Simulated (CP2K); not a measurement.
# Core excitations of phenol, part 2 of 2

Wanted: line positions and strengths at the O K edge of phenol.

CP2K 2026.2; core excitations of phenol by linear-response TDDFT with core-valence separation.

So far. Step 4 (GW2X correction, O K edge): Against PBEh(45%) in aug-cc-pVDZ, the leading line moves by +5.29 eV, to 536.09 eV. Step 5 (Another functional, O K edge): Against PBEh(45%) in aug-cc-pVDZ, the leading line moves by +6.11 eV, to 536.91 eV; the strength of O1's goes from 0.0192 to 0.0273. The next line of O1 over the strength cut lies 1.38 eV higher, against 0.75.

**6. GW2X on another functional, O K edge**

Level of this step: core excitations by linear-response TDDFT with core-valence separation, all-electron GAPW, PBEh(60%), GW2X correction of the core level (CP2K).

Changed: functional from PBEh(45%) to PBEh(60%) and GW2X switched on. The orbitals of the earlier run with this functional and basis are copied in, so most of the SCF is skipped.

run.inp reads:

```
&GLOBAL
  PROJECT mol
  RUN_TYPE ENERGY
  PRINT_LEVEL LOW
  PREFERRED_DIAG_LIBRARY SCALAPACK
&END GLOBAL
&FORCE_EVAL
  &DFT
    BASIS_SET_FILE_NAME EMSL_BASIS_SETS
    POTENTIAL_FILE_NAME POTENTIAL
    AUTO_BASIS RI_XAS MEDIUM
    CHARGE 0
    &MGRID
      CUTOFF 300
      REL_CUTOFF 50
      NGRIDS 5
    &END MGRID
    &QS
      METHOD GAPW
    &END QS
    &POISSON
      PERIODIC NONE
      PSOLVER WAVELET
    &END POISSON
    &SCF
      SCF_GUESS RESTART
      EPS_SCF 1.0E-07
      MAX_SCF 60
    &END SCF
    &XC
      &XC_FUNCTIONAL
        &HYB_GGA_XC_PBEH
          _BETA 0.60
        &END HYB_GGA_XC_PBEH
      &END XC_FUNCTIONAL
      &HF
        FRACTION 0.6
        &MEMORY
          MAX_MEMORY 6000
        &END MEMORY
      &END HF
    &END XC
    &XAS_TDP
      &DONOR_STATES
        DEFINE_EXCITED BY_INDEX
        ATOM_LIST 1
        STATE_TYPES 1s
        N_SEARCH 7
        LOCALIZE
      &END DONOR_STATES
      TAMM_DANCOFF T
      N_EXCITED 30
      GRID O 150 200
      &KERNEL
        RI_REGION 3
        &XC_FUNCTIONAL
          &HYB_GGA_XC_PBEH
            _BETA 0.60
          &END HYB_GGA_XC_PBEH
        &END XC_FUNCTIONAL
        &EXACT_EXCHANGE
          FRACTION 0.6
        &END EXACT_EXCHANGE
      &END KERNEL
      &GW2X
      &END GW2X
    &END XAS_TDP
    &LOCALIZE
    &END LOCALIZE
  &END DFT
  &SUBSYS
    &CELL
      ABC 14 14 14
      PERIODIC NONE
    &END CELL
    &TOPOLOGY
      &CENTER_COORDINATES
      &END CENTER_COORDINATES
    &END TOPOLOGY
    &COORD
      O     2.455066   -0.393428   -0.355547
      C     1.105488   -0.188390   -0.162803
      C     0.232012   -1.209105   -0.557007
      C    -1.142463   -1.037197   -0.385478
      C    -1.653354    0.138858    0.175897
      C    -0.771582    1.149028    0.569868
      C     0.606365    0.990063    0.403889
      H     2.933232    0.387361   -0.025623
      H     0.640781   -2.119669   -0.993709
      H    -1.821022   -1.832257   -0.695462
      H    -2.727173    0.264883    0.305460
      H    -1.153351    2.070305    1.009710
      H     1.296001    1.779547    0.710805
    &END COORD
    &KIND O
      BASIS_SET aug-cc-pVDZ
      POTENTIAL ALL
    &END KIND
    &KIND C
      BASIS_SET aug-cc-pVDZ
      POTENTIAL ALL
    &END KIND
    &KIND H
      BASIS_SET aug-cc-pVDZ
      POTENTIAL ALL
    &END KIND
  &END SUBSYS
&END FORCE_EVAL
```

The run is started by

```console
> OMP_NUM_THREADS=4 cp2k.psmp -i run.inp -o run.out
```

Numbers of over 12 decimals in the logs are rounded to 6 here.

Log:

```text
 [... SCF ...]
 Total energy:                                              -307.198960
 [...]
  # Start of calculations for donor state of type 1s for atom   1 of kind O
    The following localized MO(s) have been associated with the donor state(s)
    based on the overlap with the components of a minimal STO basis:
                                             Spin   MO index     overlap(sum)
                                                1          1          0.99594
[...]
4                        0.000046
      Final GW2X shift for this donor MO (eV):  -2.052351
    Calculations done:
    First singlet XAS excitation energy (eV):                534.855886
    Ionization potentials for XPS (GW2X):                    539.349711
  !===========================================================================!
  !     End of TDDFPT driven X-rays absorption spectroscopy calculations      !
  !===========================================================================!
 ENERGY| Total FORCE_EVAL ( QS ) energy [hartree]           -305.591434
```

Elapsed: 18 s, on 4 threads of Arm Neoverse V2, shared host; peak memory 2.8 GiB.

The closing ENERGY line (-305.591 Ha) differs from the SCF total energy (-307.199 Ha); it is printed after the GW2X step and isn't used here.

Against PBEh(45%) in aug-cc-pVDZ, the leading line moves by +4.06 eV, to 534.86 eV. The next line of O1 over the strength cut lies 1.38 eV higher, against 0.75.

```csv
atom,GW2X shift (eV),core ionisation energy (eV),leading line (eV),term value (eV)
O1,-2.05,539.35,534.86,4.49
```

**7. Another basis, O K edge**

Changed: basis from aug-cc-pVDZ to aug-pc-1.

run.inp reads:

```
&GLOBAL
  PROJECT mol
  RUN_TYPE ENERGY
  PRINT_LEVEL LOW
  PREFERRED_DIAG_LIBRARY SCALAPACK
&END GLOBAL
&FORCE_EVAL
  &DFT
    BASIS_SET_FILE_NAME EMSL_BASIS_SETS
    POTENTIAL_FILE_NAME POTENTIAL
    AUTO_BASIS RI_XAS MEDIUM
    CHARGE 0
    &MGRID
      CUTOFF 300
      REL_CUTOFF 50
      NGRIDS 5
    &END MGRID
    &QS
      METHOD GAPW
    &END QS
    &POISSON
      PERIODIC NONE
      PSOLVER WAVELET
    &END POISSON
    &SCF
      SCF_GUESS ATOMIC
      EPS_SCF 1.0E-07
      MAX_SCF 60
    &END SCF
    &XC
      &XC_FUNCTIONAL
        &HYB_GGA_XC_PBEH
          _BETA 0.45
        &END HYB_GGA_XC_PBEH
      &END XC_FUNCTIONAL
      &HF
        FRACTION 0.45
        &MEMORY
          MAX_MEMORY 6000
        &END MEMORY
      &END HF
    &END XC
    &XAS_TDP
      &DONOR_STATES
        DEFINE_EXCITED BY_INDEX
        ATOM_LIST 1
        STATE_TYPES 1s
        N_SEARCH 7
        LOCALIZE
      &END DONOR_STATES
      TAMM_DANCOFF T
      N_EXCITED 30
      GRID O 150 200
      &KERNEL
        RI_REGION 3
        &XC_FUNCTIONAL
          &HYB_GGA_XC_PBEH
            _BETA 0.45
          &END HYB_GGA_XC_PBEH
        &END XC_FUNCTIONAL
        &EXACT_EXCHANGE
          FRACTION 0.45
        &END EXACT_EXCHANGE
      &END KERNEL
    &END XAS_TDP
    &LOCALIZE
    &END LOCALIZE
  &END DFT
  &SUBSYS
    &CELL
      ABC 14 14 14
      PERIODIC NONE
    &END CELL
    &TOPOLOGY
      &CENTER_COORDINATES
      &END CENTER_COORDINATES
    &END TOPOLOGY
    &COORD
      O     2.455066   -0.393428   -0.355547
      C     1.105488   -0.188390   -0.162803
      C     0.232012   -1.209105   -0.557007
      C    -1.142463   -1.037197   -0.385478
      C    -1.653354    0.138858    0.175897
      C    -0.771582    1.149028    0.569868
      C     0.606365    0.990063    0.403889
      H     2.933232    0.387361   -0.025623
      H     0.640781   -2.119669   -0.993709
      H    -1.821022   -1.832257   -0.695462
      H    -2.727173    0.264883    0.305460
      H    -1.153351    2.070305    1.009710
      H     1.296001    1.779547    0.710805
    &END COORD
    &KIND O
      BASIS_SET aug-pc-1
      POTENTIAL ALL
    &END KIND
    &KIND C
      BASIS_SET aug-pc-1
      POTENTIAL ALL
    &END KIND
    &KIND H
      BASIS_SET aug-pc-1
      POTENTIAL ALL
    &END KIND
  &END SUBSYS
&END FORCE_EVAL
```

Log:

```text
 [... SCF ...]
 Total energy:                                              -307.087564
 [...]
  # Start of calculations for donor state of type 1s for atom   1 of kind O
    The following localized MO(s) have been associated with the donor state(s)
    based on the overlap with the components of a minimal STO basis:
                                             Spin   MO index     overlap(sum)
                                                1          1          0.99515
    The next best overlap for spin 1 is 0.00000 for MO with index    1
    Mulliken population analysis retricted to the associated MO(s) yields:
                                                  Spin  MO index     charge
                                                     1         1      0.995
    Calculations done:
    First singlet XAS excitation energy (eV):                530.241617
  !===========================================================================!
  !     End of TDDFPT driven X-rays absorption spectroscopy calculations      !
  !===========================================================================!
 ENERGY| Total FORCE_EVAL ( QS ) energy [hartree]           -307.087564
```

Elapsed: 54 s, on 4 threads; peak memory 2.8 GiB; 2.5 min of CPU time.

Against PBEh(45%) in aug-cc-pVDZ, the leading line moves by -0.56 eV, to 530.24 eV.

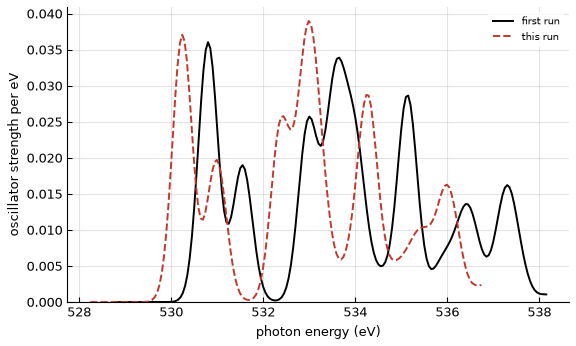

This run beside the first.

**8. Another input, O K edge**

In this try the input is made faulty on purpose, to show what that does.

run.inp reads:

```
&GLOBAL
  PROJECT mol
  RUN_TYPE ENERGY
  PRINT_LEVEL LOW
  PREFERRED_DIAG_LIBRARY SCALAPACK
&END GLOBAL
&FORCE_EVAL
  &DFT
    BASIS_SET_FILE_NAME EMSL_BASIS_SETS
    POTENTIAL_FILE_NAME POTENTIAL
    AUTO_BASIS RI_XAS MEDIUM
    CHARGE 0
    &MGRID
      CUTOFF 300
      REL_CUTOFF 50
      NGRIDS 5
    &END MGRID
    &QS
      METHOD GAPW
    &END QS
    &POISSON
      PERIODIC NONE
      PSOLVER WAVELET
    &END POISSON
    &SCF
      SCF_GUESS ATOMIC
      EPS_SCF 1.0E-07
      MAX_SCF 3
    &END SCF
    &XC
      &XC_FUNCTIONAL
        &HYB_GGA_XC_PBEH
          _BETA 0.45
        &END HYB_GGA_XC_PBEH
      &END XC_FUNCTIONAL
      &HF
        FRACTION 0.45
        &MEMORY
          MAX_MEMORY 6000
        &END MEMORY
      &END HF
    &END XC
    &XAS_TDP
      &DONOR_STATES
        DEFINE_EXCITED BY_INDEX
        ATOM_LIST 1
        STATE_TYPES 1s
        N_SEARCH 7
        LOCALIZE
      &END DONOR_STATES
      TAMM_DANCOFF T
      N_EXCITED 30
      GRID O 150 200
      &KERNEL
        RI_REGION 3
        &XC_FUNCTIONAL
          &HYB_GGA_XC_PBEH
            _BETA 0.45
          &END HYB_GGA_XC_PBEH
        &END XC_FUNCTIONAL
        &EXACT_EXCHANGE
          FRACTION 0.45
        &END EXACT_EXCHANGE
      &END KERNEL
    &END XAS_TDP
    &LOCALIZE
    &END LOCALIZE
  &END DFT
  &SUBSYS
    &CELL
      ABC 14 14 14
      PERIODIC NONE
    &END CELL
    &TOPOLOGY
      &CENTER_COORDINATES
      &END CENTER_COORDINATES
    &END TOPOLOGY
    &COORD
      O     2.455066   -0.393428   -0.355547
      C     1.105488   -0.188390   -0.162803
      C     0.232012   -1.209105   -0.557007
      C    -1.142463   -1.037197   -0.385478
      C    -1.653354    0.138858    0.175897
      C    -0.771582    1.149028    0.569868
      C     0.606365    0.990063    0.403889
      H     2.933232    0.387361   -0.025623
      H     0.640781   -2.119669   -0.993709
      H    -1.821022   -1.832257   -0.695462
      H    -2.727173    0.264883    0.305460
      H    -1.153351    2.070305    1.009710
      H     1.296001    1.779547    0.710805
    &END COORD
    &KIND O
      BASIS_SET aug-cc-pVDZ
      POTENTIAL ALL
    &END KIND
    &KIND C
      BASIS_SET aug-cc-pVDZ
      POTENTIAL ALL
    &END KIND
    &KIND H
      BASIS_SET aug-cc-pVDZ
      POTENTIAL ALL
    &END KIND
  &END SUBSYS
&END FORCE_EVAL
```

Log:

```text
[banner, memory and clock lines left out]
 [... set-up lines ...]
 [... banner ...]
 TOTAL NUMBERS AND MAXIMUM NUMBERS
  Total number of            - Atomic kinds:                                   3
                             - Atoms:                                         13
                             - Shell sets:                                    86
                             - Shells:                                        93
                             - Primitive Cartesian functions:                161
                             - Cartesian basis functions:                    229
                             - Spherical basis functions:                    215
  Maximum angular momentum of the orbital basis functions:                     2
 SCF PARAMETERS         Density guess:                                    ATOMIC
                        max_scf:                                               3
                        max_scf_history:                                       0
                        max_diis:                                              4
                        eps_scf:                                        1.00E-07
                        eps_scf_history:                                0.00E+00
                        eps_diis:                                       1.00E-01
                        eps_eigval:                                     1.00E-05
                        level_shift [a.u.]:                             0.000000
                        Mixing method:                           DIRECT_P_MIXING
                        No outer SCF
 Extrapolation method: initial_guess
 Number of electrons:                                                         50
 Number of occupied orbitals:                                                 25
 Number of molecular orbitals:                                                25
 Number of orbital functions:                                                215
 Number of independent orbital functions:                                    215
 SCF WAVEFUNCTION OPTIMIZATION
  Step     Update method      Time    Convergence         Total energy    Change
     1 P_Mix/Diag. 0.40E+00   10.7     4.60857955      -309.3211984527 -3.09E+02
     2 P_Mix/Diag. 0.40E+00    2.5     2.66807968      -308.2059138258  1.12E+00
     3 P_Mix/Diag. 0.40E+00    2.5     1.59467941      -307.6966624112  5.09E-01
  Leaving inner SCF loop after reaching     3 steps.
  Electronic density on regular grids:        -37.0322221137       12.9677778863
  Core density on regular grids:               50.0000000000       -0.0000000000
  Hard and soft densities (Lebedev):         -297.3231029203     -284.3553246551
  Total Rho_soft + Rho1_hard - Rho1_soft      -50.0000003789
  Total charge density (r-space):              -0.0000003789
  Total Rho_soft + Rho0_soft (g-space):        -0.0000004601
  Overlap energy of the core charge distribution:               1.13707e-05
  Self energy of the core charge distribution:               -256.049444
  Core Hamiltonian energy:                                    -48.883842
  Hartree energy:                                              96.446389
  Exchange-correlation energy:                                 -9.734622
  Hartree-Fock Exchange energy:                               -18.536894
  GAPW| Exc from hard and soft atomic rho1:                   -14.528073
  GAPW| local Eh = 1 center integrals:                        -56.410189
  Total energy:                                              -307.696662
 *******************************************************************************
 *   ___                                                                       *
 *  /   \                                                                      *
 * [ABORT]                                                                     *
 *  \___/     SCF run NOT converged. To continue the calculation regardless,   *
 *    |             please set the keyword IGNORE_CONVERGENCE_FAILURE.         *
 *  O/|                                                                        *
 * /| |                                                                        *
 * / \                                                            qs_scf.F:702 *
 *******************************************************************************
```

It took 18 s on 4 threads; peak memory 2.6 GiB.

No converged result was reached; the numbers in the log don't describe the system.

The fault put into the input: the SCF is cut at three steps.

**9. The O K edge level by level**

```csv
level,exact exchange (%),O1 (eV)
PBEh(45%),45,530.80
PBEh(60%),60,536.91
PBEh(45%) + GW2X,45,536.09
PBEh(60%) + GW2X,60,534.86
```

Leading lines.

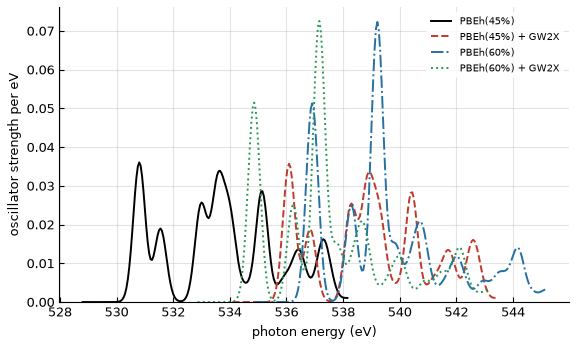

The spectrum at each level.

**10. Results**

- O 1s ionisation energy, PBEh(45%) + GW2X: O1 539.28 eV
- O K edge, leading lines, PBEh(45%) + GW2X: O1 536.09 eV

What this shows: With GW2X the ionisation energy of O1 follows the functional less (539.28 and 539.35 eV) than the term value does (3.19 and 4.49 eV). At the O K edge the leading line of O1 moves from 530.8 eV (PBEh(45%)) to 536.9 eV (PBEh(60%)); with GW2X it lies at 536.1 eV (PBEh(45%)) and 534.9 eV (PBEh(60%)). Lines are vertical, at one geometry, with no vibrational structure. GW2X ionisation energies and lines can be off by 1 to 2 eV either way, and a good line position may hide errors that cancel. These values hold no scalar relativity, about 0.4 eV for O 1s. Rydberg lines, and the discretised continuum above threshold, depend on the basis and the box.

[Banner, clock and machine lines of the logs are left out without a mark of their own.]

[Logs are printed without paths, hosts, clocks, repeated set-up lines and the standing remarks that a program may print on its own settings, such as how far it seeks lower states.]

[Hosts, paths, dates, database ids (printed as entryN), source tags and the programs' standing remarks are cut or masked in the printed files.]
